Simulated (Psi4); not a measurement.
**C3H6O2 (SMILES CCOC=O) at DSD-PBEP86/6-31G(d) (density fitting for correlation, spherical functions)**

What is the vertical singlet–triplet gap of C3H6O2 at DSD-PBEP86/6-31G* (density fitting for correlation, spherical functions)? 

Program for the calculation: Psi4 1.11.

2 further runs of the same task are left out: 2 set aside as unsound or not needed.

**1. Starting point**

C3H6O2: 11 atoms, total charge 0, spin state singlet. As SMILES, `CCOC=O`. The coordinates come from a PBE0-D4/def2-TZVP relaxation. This is one conformer, not always the lowest.

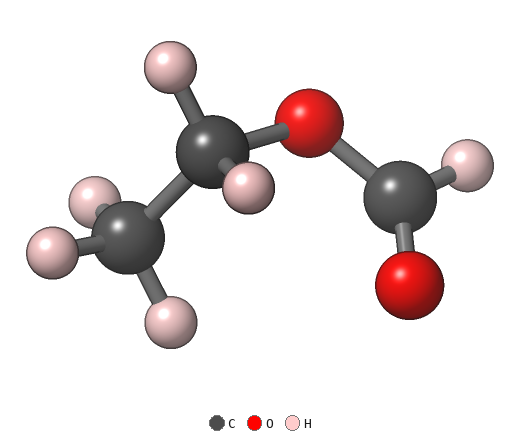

The structure, seen from a chosen angle (carbon dark grey, oxygen red, hydrogen pink).

**2. The energy at DSD-PBEP86/6-31G(d) (density fitting for correlation, spherical functions)**

The input, c3h6o2.inp:

```
memory 1600 mb

molecule m {
  C     -0.299500    -0.524900     1.232400
  C      0.160800     0.664100     0.426200
  O     -0.490700     0.711500    -0.855000
  C      0.057300    -0.014800    -1.824100
  O      1.038300    -0.694200    -1.733000
  H      0.156600    -0.494600     2.224600
  H     -0.004700    -1.457900     0.750600
  H     -1.384300    -0.515300     1.354300
  H      1.240500     0.642300     0.270000
  H     -0.114700     1.603600     0.905800
  H     -0.534200     0.107100    -2.743600
  units angstrom
  symmetry c1
}

set {
  basis 6-31G*
  puream true
  e_convergence 1e-09
  d_convergence 1e-08
  scf_type pk
  dft_radial_points 99
  dft_spherical_points 590
  num_frozen_docc 5
}

result, w = energy("dsd-pbep86", return_wfn=True)
```

The run is started by

```sh
psi4 -i c3h6o2.inp -o c3h6o2.out -n 1
```

c3h6o2.out:

```text
[...]
  Running in c1 symmetry.
[...]
  Nuclear repulsion =  181.403757946155991
[...]
  Multiplicity = 1
[...]
  Nalpha       = 20
  Nbeta        = 20
[...]
    Number of basis functions: 82
[...]
   @RKS iter   1:  -267.29191361517496   -6.82433e-01   6.75386e-03 DIIS/ADIIS
[...]
   @RKS iter  13:  -267.42923094530681   -4.54747e-13   2.62302e-09 DIIS
[...]
    Orbital Energies [Eh]
    ---------------------
    Doubly Occupied:
       1A    -20.117384     2A    -20.063897     3A    -11.005078
       4A    -10.920037     5A    -10.852889     6A     -1.350715
       7A     -1.255287     8A     -0.959825     9A     -0.831185
      10A     -0.723509    11A     -0.673507    12A     -0.616853
      13A     -0.589815    14A     -0.564624    15A     -0.520297
      16A     -0.491246    17A     -0.483627    18A     -0.449059
      19A     -0.408541    20A     -0.397879
[...]
  @RKS Final Energy:  -267.42923094530681
   => Energetics <=
    Nuclear Repulsion Energy =            181.4037579461559915
    One-Electron Energy =                -723.8370555359273339
    Two-Electron Energy =                 285.1824333695541327
    DFT Exchange-Correlation Energy =     -10.1783667250896546
    Empirical Dispersion Energy =           0.0000000000000000
    VV10 Nonlocal Energy =                  0.0000000000000000
    Total Energy =                       -267.4292309453068128
[...]
 Multipole Moments:
 ------------------------------------------------------------------------------------
     Multipole            Electronic (a.u.)      Nuclear  (a.u.)        Total (a.u.)
 ------------------------------------------------------------------------------------
 L = 1.  Multiply by 2.5417464519 to convert [e a0] to [Debye]
 Dipole X            :          0.6844941           -1.1411861           -0.4566920
 Dipole Y            :          0.6383003           -0.2333987            0.4049016
 Dipole Z            :         -5.2213010            5.6661711            0.4448701
 Magnitude           :                                                    0.7552631
[...]
```

Run time: 32 s. Hardware: 1 thread of AMD EPYC 7R13 (Zen 3), shared host; peak memory 0.95 GiB.

**3. The triplet, same level**

The input, c3h6o2.json:

```json
{
 "schema_name": "qcschema_input",
 "schema_version": 1,
 "molecule": {
  "schema_name": "qcschema_molecule",
  "schema_version": 2,
  "symbols": ["C", "C", "O", "C", "O", "H", "H", "H", "H", "H", "H"],
  "geometry": [-0.56597297, -0.99191724, 2.32889848, 0.30386796, 1.25496712, 0.80540127, -0.92728861, 1.34454014, -1.61571584, 0.10828131, -0.02796795, -3.44704942, 1.96210264, -1.31184788, -3.27489537, 0.29593111, -0.93465854, 4.20388474, -0.00888171, -2.75503172, 1.41842843, -2.61594787, -0.97377587, 2.55925609, 2.34420526, 1.21377109, 0.51022605, -0.21675159, 3.03036481, 1.71171392, -1.0094917, 0.20238967, -5.1846526],
  "molecular_charge": 0,
  "molecular_multiplicity": 3,
  "fix_symmetry": "c1"
 },
 "driver": "energy",
 "model": {
  "method": "dsd-pbep86",
  "basis": "6-31G*"
 },
 "keywords": {
  "reference": "uks",
  "puream": true,
  "e_convergence": 1e-09,
  "d_convergence": 1e-08,
  "scf_type": "pk",
  "dft_radial_points": 99,
  "dft_spherical_points": 590,
  "num_frozen_docc": 5,
  "maxiter": 200
 }
}
```

The run is started by

```sh
psi4 --qcschema c3h6o2.json -n 1 --memory 1600MB
```

stdout:

```text
[...]
  Running in c1 symmetry.
[...]
  Nuclear repulsion =  181.403757971679994
[...]
  Multiplicity = 3
[...]
  Nalpha       = 21
  Nbeta        = 19
[...]
    Number of basis functions: 82
[...]
   @UKS iter   1:  -267.09266645231099   -4.83185e-01   5.42590e-03 ADIIS/DIIS
[...]
   @UKS iter  21:  -267.24726647483305   -1.81899e-12   4.55057e-09 DIIS
[...]
   @S^2 Observed:                2.011013840E+00
[...]
    Orbital Energies [Eh]
    ---------------------
    Alpha Occupied:
       1A    -20.167896     2A    -20.091505     3A    -10.915791
       4A    -10.915188     5A    -10.850011     6A     -1.408110
       7A     -1.285717     8A     -0.953847     9A     -0.828283
      10A     -0.744412    11A     -0.706323    12A     -0.661755
      13A     -0.638847    14A     -0.579732    15A     -0.555817
      16A     -0.517352    17A     -0.504381    18A     -0.470995
      19A     -0.444673    20A     -0.440811    21A     -0.186681
    Alpha Virtual:
      22A      0.193016    23A      0.223751    24A      0.234343
      25A      0.245991    26A      0.256747    27A      0.282262
[...]
  @UKS Final Energy:  -267.24726647483305
   => Energetics <=
    Nuclear Repulsion Energy =            181.4037579716799939
    One-Electron Energy =                -723.5898936950484313
    Two-Electron Energy =                 285.1280301998663163
    DFT Exchange-Correlation Energy =     -10.1891609513308801
    Empirical Dispersion Energy =           0.0000000000000000
    VV10 Nonlocal Energy =                  0.0000000000000000
    Total Energy =                       -267.2472664748330544
[...]
 Multipole Moments:
 ------------------------------------------------------------------------------------
     Multipole            Electronic (a.u.)      Nuclear  (a.u.)        Total (a.u.)
 ------------------------------------------------------------------------------------
 L = 1.  Multiply by 2.5417464519 to convert [e a0] to [Debye]
 Dipole X            :          1.1913811           -1.1411861            0.0501950
 Dipole Y            :          0.2541101           -0.2333987            0.0207115
 Dipole Z            :         -5.2970581            5.6661711            0.3691129
 Magnitude           :                                                    0.3730856
[...]
```

The result, in JSON:

```text
{
 "driver": "energy",
 "model": {
  "method": "dsd-pbep86",
  "basis": "6-31G*"
 },
 "success": true,
 "return_result": -267.6023403774268,
 "properties": {
  "calcinfo_nbasis": 82,
  "calcinfo_nmo": 82,
  "calcinfo_nalpha": 21,
  "calcinfo_nbeta": 19,
  "calcinfo_natom": 11,
  "nuclear_repulsion_energy": 181.40375797168,
  "return_energy": -267.6023403774268,
  "scf_one_electron_energy": -723.5898936950484,
  "scf_two_electron_energy": 285.1280301998663,
  "scf_xc_energy": -10.18916095133088,
  "scf_dipole_moment": [0.05019502220066441, 0.02071145810337563, 0.36911293459632866],
  "scf_total_energy": -267.24726647483305,
  "scf_iterations": 21
 }
}
```

Wall time 1.8 min (1 thread of AMD EPYC 7R13 (Zen 3), shared host); peak memory 0.95 GiB.

**4. Summary of results**

At DSD-PBEP86/6-31G* (density fitting for correlation, spherical functions), 5 core orbitals frozen:

```
                                                         quantity          value
                                            singlet: total energy  -267.81613 Eh
                       singlet: HOMO energy (SCF part's orbitals)      -10.83 eV
                       singlet: LUMO energy (SCF part's orbitals)        3.30 eV
                     singlet: HOMO–LUMO gap (SCF part's orbitals)       14.12 eV
                                            triplet: total energy  -267.60234 Eh
triplet: HOMO energy (SCF part's orbitals) (highest over α and β)       -5.08 eV
 triplet: LUMO energy (SCF part's orbitals) (lowest over α and β)       -1.14 eV
                                                    triplet: ⟨S²⟩          2.011
                 vertical energy of the triplet above the singlet       5.818 eV
```

In words: At this shape the triplet lies 5.82 eV (134 kcal/mol) above the singlet.
